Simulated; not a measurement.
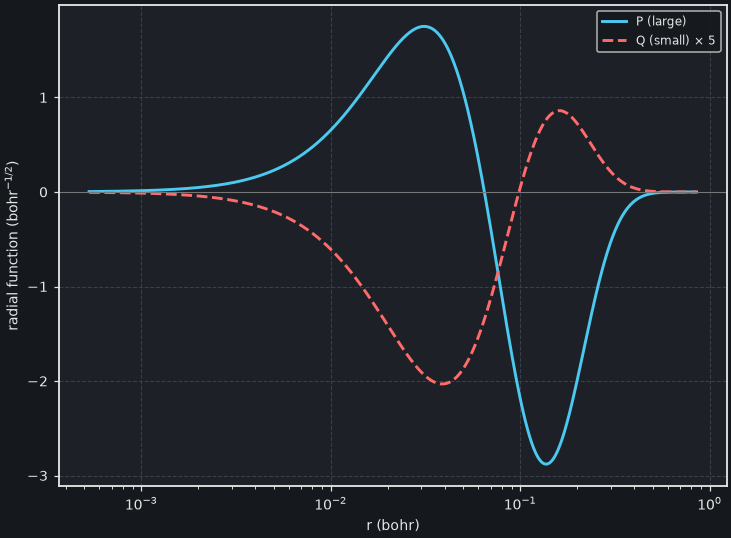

Am⁶⁵⁺ (Z = 95, 30 electrons); electrons: [Ar] 3d10 4s2. All numbers are computed, not measured: Dirac Kohn-Sham, LDA (Slater exchange, Perdew-Wang correlation), spin-unpolarised, spherical densities, finite nucleus (the in-house radial solver).

The plot shows the large and small radial components of the 3p3/2 spinor.

### Read the plot.

The spinor has κ = −2: the large component has l = 1 and 1 radial node (r = 0.0647 bohr), the small one has l = 2. The small component carries 1.0 % of the norm; ⟨r⟩ = 0.146 bohr and the eigenvalue is −8490 eV.

Run time: the run behind this took 0.05 s of wall time on one thread (processor not recorded).
